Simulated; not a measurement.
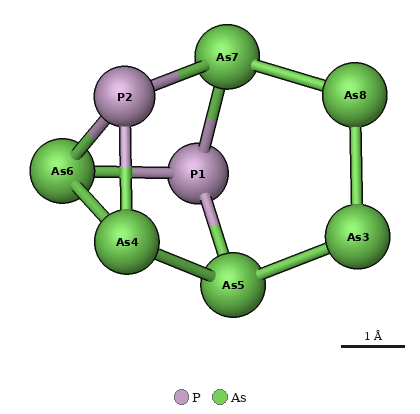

The structure as given in the input (ball-and-stick view, seen at a tilt; atoms are numbered from 1 in the order of the input). Bond lengths as drawn: As–As 2.28 to 2.52 Å and As–P 2.34 to 2.47 Å.

**What a change does: geometry relaxation on As$_{6}$P$_{2}$**

System: As$_{6}$P$_{2}$, multiplicity 5.
Method of run 1: UKS PBE-D4/def2-SVP.

The geometry: PBE-D4/def2-SVP start. Text and figures count atoms from 1; the logs count them from 0 in places.

## Input, run 1
```yaml
crystal:
  periodic: [false, false, false]
  atoms:
    - {symbol: P, position_ang: [-1.039890, 0.047049, -1.599272]}
    - {symbol: P, position_ang: [0.577893, -1.897479, 0.725356]}
    - {symbol: As, position_ang: [0.002230, 2.431296, 1.143064]}
    - {symbol: As, position_ang: [2.130438, -0.375090, -0.140958]}
    - {symbol: As, position_ang: [0.702299, 1.512405, -1.010742]}
    - {symbol: As, position_ang: [0.675195, -1.731208, -1.656489]}
    - {symbol: As, position_ang: [-1.606889, -0.918819, 0.473344]}
    - {symbol: As, position_ang: [-1.441266, 0.931846, 2.065696]}
basis:
  gaussian: {orbitals: def2-SVP}
magnetization: {spin_polarized: true, initial_magnetization: 4}
hamiltonian: {xc: pbe, dispersion: d4}
scf: {lower_state_search: "off"}
output: {orbitals: {seedname: orbitals}}
relax: {f_tol: 0.03, max_steps: 70}
```

Command:
```bash
dft run in.yaml --threads 4 --pin off --events-out ev --progress --plain --max-ram 6963MiB
```

Hardware: 4 threads of Arm Neoverse V1, 23 GiB of memory available, shared host.

## Output, shortened to warnings, some set-up lines, iterations and results (run 1)
```
[...]
mean field evaluation 1: about -383511.9038 eV, gradient 2.0e1 eV
mean field evaluation 2: about -383502.8246 eV, gradient 3.8e1 eV
mean field evaluation 4: about -383511.7911 eV, gradient 1.3e1 eV
mean field evaluation 8: about -383512.8142 eV, gradient 2.7e-2 eV
relax step   1: F+E_penalty+E_count = -383513.79034373 eV  Δ(F+E_penalty+E_count) = +0.000e0 eV  max|allowed force component| = 1.264e0 eV/Å  Δτ_max = 0.0000 Å  (51 SCF …
[... 11 lines ...]
relax step  10: F+E_penalty+E_count = -383515.00712917 eV  Δ(F+E_penalty+E_count) = -8.580e-3 eV  max|allowed force component| = 4.126e-2 eV/Å  Δτ_max = 0.0966 Å  (28 SCF …
mean field evaluation 96: about -383514.0520 eV, gradient 1.5e-6 eV
relax step  11: F+E_penalty+E_count = -383515.00816612 eV  Δ(F+E_penalty+E_count) = -1.037e-3 eV  max|allowed force component| = 4.068e-2 eV/Å  Δτ_max = 0.0197 Å  (28 SCF …
relax step  12: F+E_penalty+E_count = -383515.00660135 eV  Δ(F+E_penalty+E_count) = +1.565e-3 eV  max|allowed force component| = 1.243e-1 eV/Å  Δτ_max = 0.0402 Å  (26 SCF …
relax step  13: F+E_penalty+E_count = -383515.00901907 eV  Δ(F+E_penalty+E_count) = -8.529e-4 eV  max|allowed force component| = 2.248e-2 eV/Å  Δτ_max = 0.0196 Å  (28 SCF …
Total energy: -383515.00905417 eV, -14093.9166269308 hartree
Atom 0 at    -1.387952     0.579299    -1.484821 Å, force     0.001179    -0.002695    -0.001614 eV/Å
Atom 1 at     0.666844    -1.812204     0.735351 Å, force     0.017665    -0.017162    -0.003623 eV/Å
Atom 2 at     0.077103     2.220965     1.226463 Å, force     0.004806     0.011417    -0.011513 eV/Å
Atom 3 at     2.124935    -0.398386    -0.409729 Å, force    -0.018086    -0.000830    -0.005207 eV/Å
Atom 4 at     0.623405     1.559649    -1.124463 Å, force     0.012996     0.004481     0.001506 eV/Å
Atom 5 at     1.141450    -2.319589    -1.495135 Å, force    -0.005497     0.003493     0.010669 eV/Å
Atom 6 at    -1.484654    -0.752621     0.437332 Å, force     0.003218     0.022480     0.004938 eV/Å
Atom 7 at    -1.761121     0.922887     2.115001 Å, force    -0.016280    -0.021185     0.004845 eV/Å
Dipole moment:     0.103429    -0.057681    -0.121478 e Å
Checks for a lower state left out: stability, starts, cluster_reference, orbital_swaps, neighbouring_geometries, increment
```

Run 2 used a changed input.

## The two runs side by side

```tsv
quantity	run 1	run 2
outcome	converged	converged
total energy (hartree)	−14093.916627	−14093.997645
HOMO (eV)	−4.47	−5.15
LUMO (eV)	−5.22	−4.73
dipole moment (D)	0.81	0.39
⟨S²⟩	6.012	2.008
largest force (eV/Å)	0.027	0.024
basis functions	228	228
wall time (shared host)	1.7 min	1.8 min
```

What was changed in the input?

The change (lines with − go, lines with + come):
```diff
-magnetization: {spin_polarized: true, initial_magnetization: 4}
+magnetization: {spin_polarized: true, initial_magnetization: 2}
```

With the same method and basis, run 2 lies 50.8 kcal/mol lower. The HOMO goes from −4.47 to −5.15 eV. The LUMO goes from −5.22 to −4.73 eV. Where the LUMO lies below the HOMO, the two belong to different spins, or the levels aren't filled from the bottom. The dipole moment goes from 0.81 to 0.39 D.

## Output, shortened to warnings, some set-up lines, iterations and results (run 2)
```
[...]
mean field evaluation 1: about -383513.8342 eV, gradient 2.1e1 eV
mean field evaluation 2: about -383479.9876 eV, gradient 6.4e1 eV
mean field evaluation 4: about -383514.3103 eV, gradient 1.2e1 eV
mean field evaluation 8: about -383515.4721 eV, gradient 6.4e-1 eV
mean field evaluation 16: about -383515.2542 eV, gradient 9.0e-3 eV
[... 13 lines ...]
relax step  11: F+E_penalty+E_count = -383517.17888860 eV  Δ(F+E_penalty+E_count) = -1.561e-2 eV  max|allowed force component| = 5.408e-1 eV/Å  Δτ_max = 0.1071 Å  (27 SCF …
relax step  12: F+E_penalty+E_count = -383517.21159419 eV  Δ(F+E_penalty+E_count) = -3.271e-2 eV  max|allowed force component| = 7.291e-2 eV/Å  Δτ_max = 0.0466 Å  (23 SCF …
relax step  13: F+E_penalty+E_count = -383517.19329006 eV  Δ(F+E_penalty+E_count) = +1.830e-2 eV  max|allowed force component| = 2.705e-1 eV/Å  Δτ_max = 0.0620 Å  (24 SCF …
mean field evaluation 128: about -383516.2223 eV, gradient 5.2e-2 eV
relax step  14: F+E_penalty+E_count = -383517.21364052 eV  Δ(F+E_penalty+E_count) = -2.046e-3 eV  max|allowed force component| = 1.826e-2 eV/Å  Δτ_max = 0.0132 Å  (24 SCF …
Total energy: -383517.21367377 eV, -14093.9976452068 hartree
Atom 0 at    -1.105877    -0.057817    -1.640660 Å, force    -0.018256     0.009855    -0.011675 eV/Å
Atom 1 at     0.665979    -1.766253     0.589833 Å, force     0.011896    -0.008554     0.014874 eV/Å
Atom 2 at     0.475844     2.045949     1.185433 Å, force    -0.003999    -0.001730     0.005676 eV/Å
Atom 3 at     1.985030     0.218840     0.446289 Å, force    -0.006384     0.003388    -0.008298 eV/Å
Atom 4 at     0.651681     1.501597    -1.229862 Å, force     0.010210    -0.002427     0.006914 eV/Å
Atom 5 at     0.425950    -1.883068    -1.781963 Å, force    -0.007174    -0.001970     0.005208 eV/Å
Atom 6 at    -1.570170    -0.998097     0.481550 Å, force     0.014000    -0.008812    -0.014263 eV/Å
Atom 7 at    -1.528426     0.938850     1.949381 Å, force    -0.000294     0.010249     0.001564 eV/Å
Dipole moment:     0.023188     0.070187     0.034425 e Å
Checks for a lower state left out: stability, starts, cluster_reference, orbital_swaps, neighbouring_geometries, increment
```
